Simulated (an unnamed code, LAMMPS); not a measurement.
# Glassy 48SiO2-26Al2O3-13ZnO-13CaO (mol %) (150 atoms): a short ab initio trajectory, part 2 of 3

Wanted: a short trajectory of glassy 48SiO2-26Al2O3-13ZnO-13CaO (mol %) (150 atoms) with its pair distributions.

unnamed code; Kohn-Sham DFT, PBE, PAW (set soft_2), plane waves.

The cell: 22 Si, 24 Al, 6 Zn, 6 Ca and 92 O. The quench rate of 20 K/ps far exceeds what a furnace or splat quench reaches. The network of bonds at the start is that of the classical potential that made the cell. The Brillouin zone is sampled at Γ only, in a cell whose shortest periodic width is 12 Å.

So far. Step 3 (Single point at the start): The r.m.s. force component of 1.4 eV/Å sets the starting point.

## (4) Dynamics started at 900 K

Without a thermostat the total energy must stay constant, which tests forces and time step. The time step is 1.0 fs.

input.yaml

```yaml
crystal:
  lattice:
    - [12.3086, 0.0, 0.0]
    - [0.0, 12.3086, 0.0]
    - [0.0, 0.0, 12.3086]
  atoms:
    [... the 150 atom lines of step 3 ...]
kpoints:
  mp_grid: { grid: [1, 1, 1] }
hamiltonian:
  xc: pbe
scf:
  occupations: { method: fermi_dirac, width: 0.078 }
output:
  forces: true
md:
  timestep: 1.0
  n_steps: 116
  ensemble: nve
  temperature: 900
  initial_velocities: maxwell_boltzmann
  seed: 7349
```

Started as:

```
dft run input.yaml --threads 4 --pin off --max-ram 8192MiB --backend cpu --events-out ev --progress --plain --runs-dir out
```

Numbers of over 12 decimals in the logs are rounded to 6 here.

What it wrote:

```text
Warning: md: disabling space-group detection — thermal motion breaks the input geometry's symmetry, so no spatial operation reduces the k-mesh or symmetrises the density; time reversal is kept, so that k and −k are solved as one point where they differ and the mesh holds both, and exact exchange and, on two spinor components, a DFT+U term hold to it where the run has them: [...]
[...]
Crystal: 150 atoms, lattice volume = 1864.773 Å³
Basis set: ecut = 420 eV, 36377 PW (Γ), exchange–correlation on 180×180×180 points (8 copies of the dense FFT grid, shifted against one another)
Bands: 572, of which v1, the nominal top of the filled ones, is band 422 counted from 1 (421 counted from 0)
Symmetry: 1 space group operations
k-points: 1
[...]
SCF iter   1: F=—  HF=-110071.289519 eV  |F-HF|=—  |Δ(HF+E_count)|=         —  Δρ=2.25e-3  dr2=1.39e-1  ethr=1.77e-3  ⟨swp⟩=7.0  Hψ=2790  notcnv=0  defer=113
[...]
SCF iter  10: F=-110071.299441 eV  HF=-110071.299441 eV  |F-HF|=1.21e-8  |Δ(HF+E_count)|=   9.97e-8  Δρ=1.76e-6  dr2=4.76e-8  ethr=1.18e-11  ⟨swp⟩=4.0  Hψ=1721  notcnv=0
SCF 1 converged in 10 iterations: F = -110071.299441 eV  dr2 = 4.76e-8
[...]
md step     0: t =     0.00 fs  T =   900.0 K  F+E_penalty+E_count = -110071.29944126 eV  E_kin = 17.333766 eV  conserved = -110053.96567540 eV  (10 SCF iters)
[... from here on, the SCF cycles and remarks between the steps are left out ...]
md step     1: t =     1.00 fs  T =   902.5 K  F+E_penalty+E_count = -110071.34982201 eV  E_kin = 17.381741 eV  conserved = -110053.96808100 eV  (9 SCF iters)
md step     2: t =     2.00 fs  T =   902.2 K  F+E_penalty+E_count = -110071.34634237 eV  E_kin = 17.376669 eV  conserved = -110053.96967359 eV  (9 SCF iters)
md step     3: t =     3.00 fs  T =   897.9 K  F+E_penalty+E_count = -110071.26290103 eV  E_kin = 17.292792 eV  conserved = -110053.97010885 eV  (9 SCF iters)
md step     4: t =     4.00 fs  T =   889.0 K  F+E_penalty+E_count = -110071.09073498 eV  E_kin = 17.121327 eV  conserved = -110053.96940766 eV  (9 SCF iters)
md step     5: t =     5.00 fs  T =   876.0 K  F+E_penalty+E_count = -110070.83844484 eV  E_kin = 16.870613 eV  conserved = -110053.96783162 eV  (5 SCF iters)
md step     6: t =     6.00 fs  T =   860.0 K  F+E_penalty+E_count = -110070.52823473 eV  E_kin = 16.562513 eV  conserved = -110053.96572198 eV  (4 SCF iters)
md step     7: t =     7.00 fs  T =   842.6 K  F+E_penalty+E_count = -110070.19076400 eV  E_kin = 16.227369 eV  conserved = -110053.96339510 eV  (4 SCF iters)
md step     8: t =     8.00 fs  T =   825.5 K  F+E_penalty+E_count = -110069.86014493 eV  E_kin = 15.899001 eV  conserved = -110053.96114374 eV  (4 SCF iters)
md step     9: t =     9.00 fs  T =   810.5 K  F+E_penalty+E_count = -110069.56919825 eV  E_kin = 15.609922 eV  conserved = -110053.95927577 eV  (4 SCF iters)
md step    10: t =    10.00 fs  T =   798.9 K  F+E_penalty+E_count = -110069.34446275 eV  E_kin = 15.386346 eV  conserved = -110053.95811670 eV  (9 SCF iters)
md step    11: t =    11.00 fs  T =   791.5 K  F+E_penalty+E_count = -110069.20126778 eV  E_kin = 15.243370 eV  conserved = -110053.95789805 eV  (4 SCF iters)
md step    12: t =    12.00 fs  T =   788.3 K  F+E_penalty+E_count = -110069.14035402 eV  E_kin = 15.181720 eV  conserved = -110053.95863403 eV  (4 SCF iters)
md step    13: t =    13.00 fs  T =   788.6 K  F+E_penalty+E_count = -110069.14772728 eV  E_kin = 15.187639 eV  conserved = -110053.96008857 eV  (4 SCF iters)
md step    14: t =    14.00 fs  T =   791.1 K  F+E_penalty+E_count = -110069.19823162 eV  E_kin = 15.236375 eV  conserved = -110053.96185686 eV  (4 SCF iters)
md step    15: t =    15.00 fs  T =   794.3 K  F+E_penalty+E_count = -110069.26173355 eV  E_kin = 15.298232 eV  conserved = -110053.96350124 eV  (4 SCF iters)
md step    16: t =    16.00 fs  T =   796.8 K  F+E_penalty+E_count = -110069.30999647 eV  E_kin = 15.345345 eV  conserved = -110053.96465104 eV  (4 SCF iters)
md step    17: t =    17.00 fs  T =   797.4 K  F+E_penalty+E_count = -110069.32245043 eV  E_kin = 15.357361 eV  conserved = -110053.96508938 eV  (4 SCF iters)
md step    18: t =    18.00 fs  T =   795.7 K  F+E_penalty+E_count = -110069.28960618 eV  E_kin = 15.324805 eV  conserved = -110053.96480127 eV  (4 SCF iters)
md step    19: t =    19.00 fs  T =   791.8 K  F+E_penalty+E_count = -110069.21340947 eV  E_kin = 15.249436 eV  conserved = -110053.96397369 eV  (4 SCF iters)
md step    20: t =    20.00 fs  T =   786.2 K  F+E_penalty+E_count = -110069.10442770 eV  E_kin = 15.141477 eV  conserved = -110053.96295098 eV  (9 SCF iters)
md step    21: t =    21.00 fs  T =   779.6 K  F+E_penalty+E_count = -110068.97657534 eV  E_kin = 15.014438 eV  conserved = -110053.96213714 eV  (4 SCF iters)
md step    22: t =    22.00 fs  T =   772.5 K  F+E_penalty+E_count = -110068.84095144 eV  E_kin = 14.879089 eV  conserved = -110053.96186239 eV  (4 SCF iters)
md step    23: t =    23.00 fs  T =   765.3 K  F+E_penalty+E_count = -110068.70084834 eV  E_kin = 14.738588 eV  conserved = -110053.96226065 eV  (4 SCF iters)
[...]
md step   109: t =   109.00 fs  T =   784.0 K  F+E_penalty+E_count = -110069.06230084 eV  E_kin = 15.100192 eV  conserved = -110053.96210859 eV  (4 SCF iters)
md step   110: t =   110.00 fs  T =   777.0 K  F+E_penalty+E_count = -110068.92582473 eV  E_kin = 14.964139 eV  conserved = -110053.96168582 eV  (9 SCF iters)
md step   111: t =   111.00 fs  T =   770.2 K  F+E_penalty+E_count = -110068.79485906 eV  E_kin = 14.833423 eV  conserved = -110053.96143573 eV  (4 SCF iters)
md step   112: t =   112.00 fs  T =   763.9 K  F+E_penalty+E_count = -110068.67347122 eV  E_kin = 14.712136 eV  conserved = -110053.96133513 eV  (4 SCF iters)
md step   113: t =   113.00 fs  T =   758.2 K  F+E_penalty+E_count = -110068.56378261 eV  E_kin = 14.602459 eV  conserved = -110053.96132394 eV  (4 SCF iters)
md step   114: t =   114.00 fs  T =   753.2 K  F+E_penalty+E_count = -110068.46688137 eV  E_kin = 14.505562 eV  conserved = -110053.96131965 eV  (4 SCF iters)
md step   115: t =   115.00 fs  T =   748.9 K  F+E_penalty+E_count = -110068.38401977 eV  E_kin = 14.422773 eV  conserved = -110053.96124662 eV  (4 SCF iters)
md step   116: t =   116.00 fs  T =   745.4 K  F+E_penalty+E_count = -110068.31767606 eV  E_kin = 14.356609 eV  conserved = -110053.96106678 eV  (9 SCF iters)
SCF converged after 9 iterations
Free energy (F): -110068.317676 eV
[...]
Internal energy: -110068.317675 eV  (E = F + TS)
E sigma→0 (E₀):  -110068.317675 eV
Entropy (-TS):   -0.000002 eV (-0.000 meV/atom)
Fermi energy:    6.389756 eV
[...]
--- Forces (eV/Å), atoms counted from 1 ---
  atom   1  Si     1.19445066     1.47381363    -0.63876151
  atom   2  Si     0.24231836    -0.07983718    -0.10433977
  atom   3  Si    -1.13274290    -1.26239172     3.94128611
  atom   4  Si     0.33967214    -3.42754665    -0.26287864
  atom   5  Si    -0.48814058    -1.43141211    -1.81593316
  atom   6  Si    -0.31851621    -1.97857078    -3.56028444
  atom   7  Si     2.22342024     1.39153249     4.52595019
  atom   8  Si     0.42569383    -1.95769206    -1.79338337
  atom   9  Si    -1.31783033    -1.62784315    -0.17107149
  atom  10  Si     1.83121118     1.39693355    -1.60304898
  atom  11  Si     2.96918031    -3.64248046     1.21092416
  atom  12  Si     0.62256967     0.96998743     0.20570304
  atom  13  Si    -2.25709420     0.50614723    -0.75983547
  atom  14  Si    -0.88740513     0.42457088    -2.44306154
[...]
atom 149  O      0.62354063     1.72587750    -1.37467061
  atom 150  O      0.80373721    -1.66839021     1.81914227
  max |Σ_I F_I| component: 1.52e-4 eV/Å
--- MD trajectory: 116 steps, t = 0.0 → 116.0 fs ---
  final state: T = 745.4 K   F+E_penalty+E_count = -110068.31767606 eV   E_kin = 14.356609 eV
  conserved energy: peak-to-peak 1.846e-2 eV (1.231e-4 eV/atom) over 116.0 fs
```

The job ended after 32 min (4 threads of Arm Neoverse V2, shared host; peak memory 3.3 GiB; 2.1 h of CPU time).

The program notes that it switched symmetry off.

Rows from the run:

```tsv
time (fs)	T (K)	potential (meV/atom)	conserved (meV/atom)
0.0	900	0.0	0.00
8.0	826	9.6	0.03
15.0	794	13.6	0.01
23.0	765	17.3	0.02
31.0	658	31.1	0.07
39.0	755	18.6	-0.02
46.0	733	21.5	0.03
54.0	718	23.4	0.02
62.0	752	19.1	0.04
70.0	787	14.4	-0.02
77.0	660	30.8	0.07
85.0	719	23.2	0.01
93.0	730	21.9	0.05
101.0	797	13.2	0.00
108.0	791	14.0	0.02
116.0	745	19.9	0.03
```

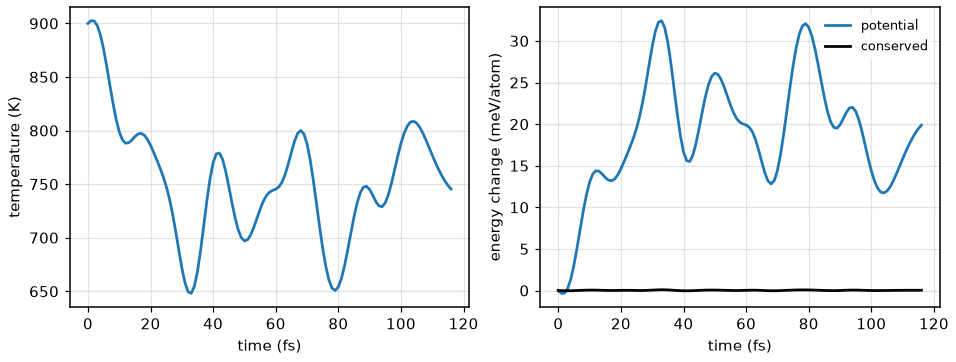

Temperature and energies against time.

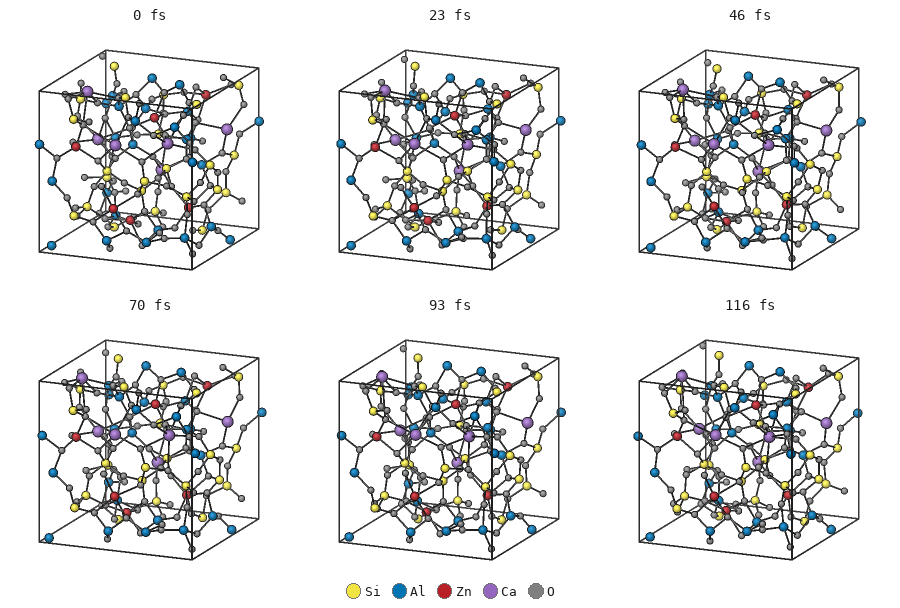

6 frames of the run. Bonds to atoms that aren't drawn are left out.

Mean square displacement from the first frame to the last: Si 0.051 Å², Al 0.082 Å², Zn 0.11 Å², Ca 0.12 Å², O 0.12 Å².

Mean square displacement against time lag:

```tsv
time lag (fs)	Al (Å²)	Ca (Å²)	O (Å²)	Si (Å²)	Zn (Å²)
10	0.00618	0.00430	0.0106	0.00607	0.00212
20	0.0202	0.0158	0.0319	0.0166	0.00790
30	0.0340	0.0317	0.0524	0.0234	0.0161
40	0.0449	0.0491	0.0719	0.0291	0.0254
50	0.0545	0.0661	0.0886	0.0364	0.0348
```

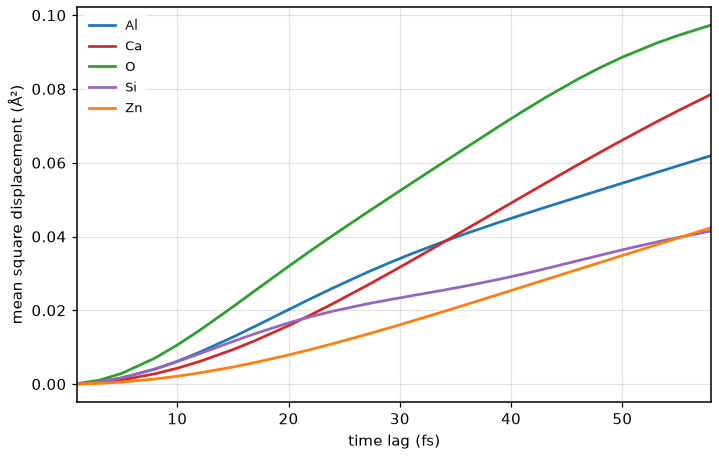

Mean square displacement, plotted against time lag.

Over the second half of 116 fs the temperature averages 748 K with swings of 43 K r.m.s. The conserved energy stays within 0.12 meV/atom, peak to peak. From first frame to last O has the largest mean square displacement, 0.12 Å² at the end; the farthest move is 0.77 Å. The mean temperature of 748 K lies well off the 900 K of the input: without a thermostat, part of the starting kinetic energy flows into potential energy (about half from a start near a minimum). The count of bonds goes from 243 in the first frame to 244 in the last, by one set of cutoffs: 4 pairs passed out of them and 5 came within. The run spans 0.12 ps, too short for its means to be equilibrium values.

## (5) Local order late in the run

The g(r) is a mean over the second half; what follows it is taken at the last frame.

Bonds before and after, by the cutoffs listed below:

```tsv
pair	bonds before	bonds after	mean before (Å)	mean after (Å)	spread before (Å)	spread after (Å)
O-Al	96	95	1.759	1.784	0.079	0.082
O-Si	88	88	1.610	1.648	0.061	0.056
O-Ca	33	35	2.490	2.449	0.187	0.202
O-Zn	26	26	2.050	2.059	0.114	0.171
```

Density 3.00 g/cm³, 12.43 Å³ an atom.

Mean of 16 frames. g(r), total and by pair (bins of 0.2 Å):

```tsv
r (Å)	total	O-O	O-Al	O-Si	O-Ca	O-Zn	Al-Al
1.40	0.01	0.00	0.00	0.06	0.00	0.00	0.00
1.60	2.02	0.00	1.54	9.60	0.00	0.00	0.00
1.80	2.04	0.00	7.78	2.26	0.00	2.08	0.00
2.00	0.35	0.00	0.79	0.00	0.55	3.38	0.00
2.20	0.23	0.00	0.03	0.00	2.07	2.56	0.00
2.40	0.31	0.38	0.07	0.00	2.80	0.21	0.00
2.60	1.09	2.46	0.19	0.01	1.73	0.35	0.00
2.80	1.23	2.72	0.22	0.06	0.61	0.41	0.81
3.00	1.12	1.61	0.38	0.24	0.63	0.55	3.03
3.20	1.02	0.92	0.57	0.62	0.58	0.24	3.17
3.40	0.89	0.71	1.18	0.78	0.58	0.97	0.88
3.60	0.99	0.78	1.27	1.28	0.81	1.05	0.62
3.80	0.99	0.80	1.35	1.18	0.90	1.22	0.61
4.00	1.12	0.70	1.36	1.95	1.17	1.25	0.90
4.20	1.21	0.65	1.74	1.92	0.81	1.73	1.04
4.40	1.13	0.76	1.33	1.55	1.36	1.44	0.68
4.60	0.92	0.89	0.99	0.89	1.27	1.02	0.54
4.80	0.95	1.16	0.74	0.64	1.64	0.95	0.94
5.00	1.00	1.33	0.70	0.68	0.97	0.73	0.91
5.20	0.96	1.37	0.67	0.54	0.81	0.62	0.93
5.40	1.01	1.26	0.79	0.81	0.92	0.73	0.77
5.60	0.95	1.06	0.81	0.82	0.83	0.66	1.11
5.80	1.00	0.95	0.91	1.00	0.91	1.25	1.04
6.00	0.98	0.89	1.11	1.14	0.81	0.85	1.07
```

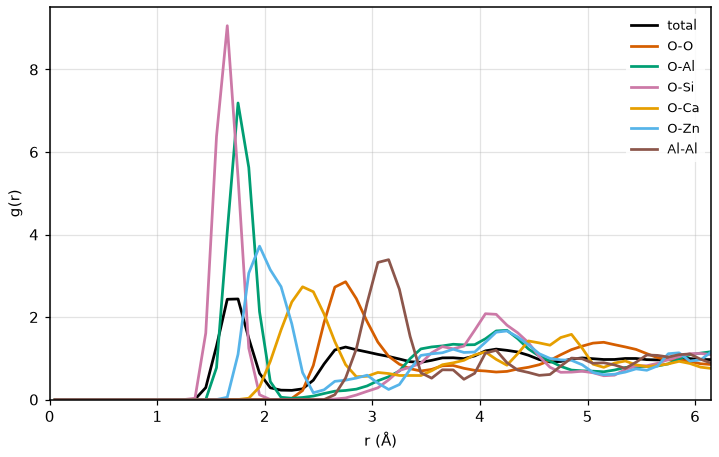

Pair distribution functions, lightly smoothed.

Bonds by pair of elements; cutoffs follow the first minimum of g(r), held within bounds set by covalent radii, and pairs that aren't listed don't count as bonded:

```tsv
pair A-B	cutoff (Å)	bonds	mean length (Å)	spread (Å)	shortest (Å)	B about A	A about B
O-Al	2.23	95	1.78	0.082	1.64	1.03	3.96
O-Si	2.16	88	1.65	0.056	1.53	0.957	4
O-Ca	2.93	35	2.45	0.202	1.99	0.38	5.83
O-Zn	2.48	26	2.06	0.171	1.73	0.283	4.33
```

How many atoms have how many bonded neighbours:

```tsv
element	mean	2	3	4	5	6	7
Al	3.96	0	1	23	0	0	0
Ca	5.83	0	0	0	2	3	1
O	2.65	34	56	2	0	0	0
Si	4	0	0	22	0	0	0
Zn	4.33	0	0	4	2	0	0
```

Bond angles, per cent of each kind in bins of 5°:

```tsv
angle (°)	O-Al-O	O-Si-O	O-Ca-O	Al-O-Si	O-Zn-O
55–60	0.0	0.0	4.7	0.0	0.0
60–65	0.0	0.0	9.3	0.0	0.0
65–70	0.0	0.0	1.2	0.0	2.3
70–75	0.0	0.0	7.0	0.0	2.3
75–80	0.0	0.0	2.3	0.0	6.8
80–85	0.0	0.0	9.3	0.0	2.3
85–90	5.0	0.8	3.5	0.0	20.5
90–95	9.2	1.5	5.8	0.0	6.8
95–100	11.3	8.3	10.5	0.0	6.8
100–105	14.9	21.2	4.7	1.8	4.5
105–110	17.7	27.3	5.8	1.8	6.8
110–115	11.3	21.2	2.3	5.5	6.8
115–120	14.2	11.4	7.0	10.9	6.8
120–125	7.1	5.3	5.8	7.3	2.3
125–130	4.3	2.3	4.7	16.4	2.3
130–135	2.1	0.8	1.2	10.9	9.1
135–140	0.0	0.0	2.3	10.9	4.5
140–145	1.4	0.0	0.0	10.9	0.0
145–150	0.0	0.0	3.5	10.9	2.3
150–155	1.4	0.0	1.2	3.6	4.5
155–160	0.0	0.0	3.5	3.6	0.0
160–165	0.0	0.0	1.2	1.8	0.0
165–170	0.0	0.0	2.3	1.8	0.0
170–175	0.0	0.0	1.2	1.8	2.3
```

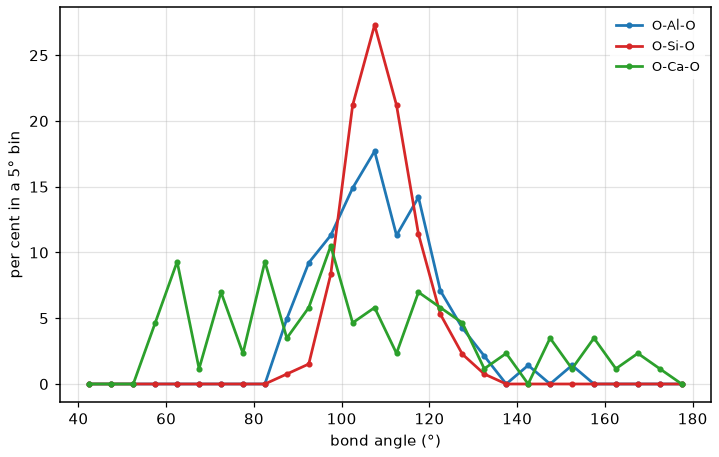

Distributions of the most common bond angles.

Bond angles (no mean is given where the spread exceeds 20°):

```tsv
angle	count	mean (°)	spread (°)
O-Al-O	141	109	12.4
O-Si-O	132	109	7.6
O-Ca-O	86	-	-
Al-O-Si	55	134	15
O-Zn-O	44	-	-
```

Oxygen atoms by the number of network formers (Si, P, Ge, B, Al, As, Ga) bound to them:

```tsv
network formers bound to O	O atoms	per cent
0	0	0
1	9	9.8
2	75	81.5
3	8	8.7
```

Network units: each former by its oxygen neighbours and how many of them bridge to another former:

```tsv
former	O neighbours	bridging O	atoms
Si	4	3	8
Si	4	4	14
Al	3	3	1
Al	4	3	1
Al	4	4	22
```

Bond length by coordination (bonds to H left out):

```tsv
element	coordination	atoms	mean bond length (Å)
Al	3	1	1.77
Al	4	23	1.78
Ca	5	2	2.37
Ca	6	3	2.47
Ca	7	1	2.50
O	2	34	1.69
O	3	56	1.92
O	4	2	2.06
Zn	4	4	2.03
Zn	5	2	2.11
```

Rings of the network by King's shortest-path rule, up to 12 atoms, one path for each pair of neighbours; H, halogens, alkali and alkaline-earth atoms are left out, and the last column divides by all other atoms, bonded or not:

```tsv
ring size (atoms)	rings	per network atom
4	8	0.056
6	10	0.069
8	34	0.236
10	40	0.278
12	30	0.208
```

First main peaks of g(r), for some of the pairs, lie near 2.7 Å (O-O), 1.8 Å (O-Al), 1.6 Å (O-Si), 2.5 Å (O-Ca) and 2.0 Å (O-Zn). By these cutoffs 96 % of Al atoms have 4, 50 % of Ca atoms have 6, 61 % of O atoms have 3 and all Si atoms have 4 bonded neighbours. The O-Al-O angle averages 109° with a spread of 12°. Counting bonds to Si and Al alone, not to Zn, 82 % of the oxygens join two of these atoms and 10 % one; 9 % join three. The commonest Al unit has 4 oxygens, 4 of them shared with other formers (22 of 24 atoms). Rings of 10 atoms are the most common (33 % of those counted); sizes run from 4 to 12, where the search stops.

(Continued in part 3 of 3.)

[Logs are printed without paths, hosts, clocks, repeated set-up lines and the standing remarks that a program may print on its own settings, such as how far it seeks lower states.]

[Hosts, paths, dates, database ids (printed as entryN), source tags and the programs' standing remarks are cut or masked in the printed files.]
